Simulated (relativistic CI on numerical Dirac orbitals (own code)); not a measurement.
Co³⁺: relativistic CI calculation

Co³⁺. Computed at this level: Dirac-Coulomb-Breit CI, KLI orbitals optimised for each configuration, model QED (radiative potential, 1s self-energy scaled to tabulated hydrogen-like ionisation energies), valence Slater integrals scaled by 0.9, one configuration in a parametric crystal field (relativistic CI on numerical Dirac orbitals, in-house).

### Input file
```
atom Co  Z=27  charge=3  electrons=24
nucleus A=59  rms_radius_fm=3.7875
hamiltonian dirac-coulomb  breit=on  qed=on  c_scale=1
orbitals kli  potential=per-configuration
slater_scale 0.9
correlation none
mixing on
configurations
  [Ar] 3d6
end
crystal_field Oh 10Dq=40400
```

Hardware: 1 CPU thread, shared host.

The program writes its results to a structured record and prints no log; tables and figures of this report are taken from that record.

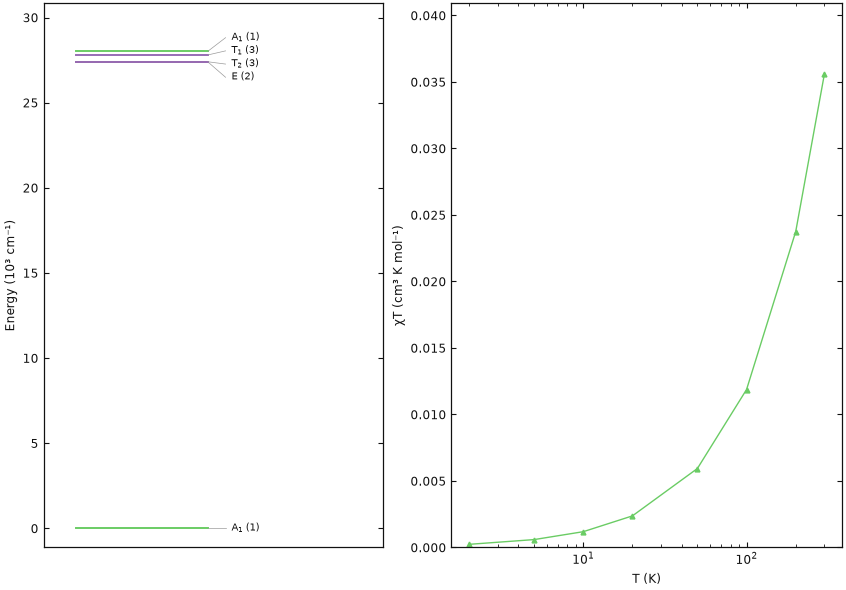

Co³⁺ (3d⁶) in a field of Oh symmetry with 10Dq = 40,400 cm⁻¹. Labels give the double-group representation and, in brackets, the degeneracy; the lowest 5 of 91 levels are drawn. One open-shell configuration in a parametric field without covalency; powder susceptibility by Van Vleck's formula. The ground level is A₁, a singlet, with total spin S = 0.00 (from expectation values). The next level lies at 27,400 cm⁻¹ (E). The field lowers the ground state by 56,400 cm⁻¹ against the free ion. χT is close to 0 cm³ K mol⁻¹ at 2 K, 0.00594 at 50 K and 0.0356 at 300 K, an effective moment of 0.53 μB at room temperature.

### Summary

| quantity | value |
| --- | --- |
| outcome | converged |
| levels computed | 91 |
